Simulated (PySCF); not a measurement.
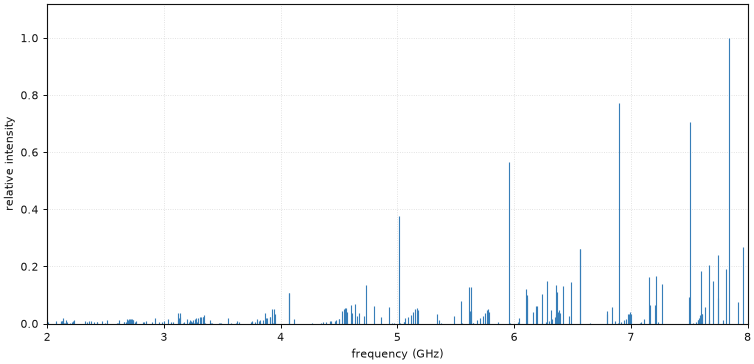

Simulated rotational absorption lines between 2 and 8 GHz at 2 K: rigid rotor with the equilibrium constants and dipole of one optimised conformer (PBE0-D3(BJ)/def2-SVP, PySCF 2.14.0), commonest isotopes; no centrifugal distortion, hyperfine structure, internal rotation or nuclear-spin weights; lines within 1 MHz of each other are summed.

### Which molecule gives this spectrum?
A. C₂F₈P₂ ((CF3)2P-PF2), SMILES FP(F)P(C(F)(F)F)C(F)(F)F
B. C₆H₉OP, SMILES C=CP(=O)(C=C)C=C
C. C₄H₃NO₂S, SMILES O=[N+]([O-])c1cccs1

Option A. Rotational constants A, B, C = 0.8189, 0.7377, 0.4708 GHz, |μa|, |μb|, |μc| = 0.18, 0.33, 0.27 D.

Known limits of this run: coarse grid, loose stop and no frequency check, small forces are noise and the end may be a saddle.

Time and hardware: 3 timed runs behind this (PBE0-D3(BJ)/def2-SVP geometry optimisation; inputs of 11 to 17 atoms) took 81 s to 2.2 min of wall time each, on one thread of Arm Neoverse V1 or Arm Neoverse V2. The hosts were shared with other jobs.
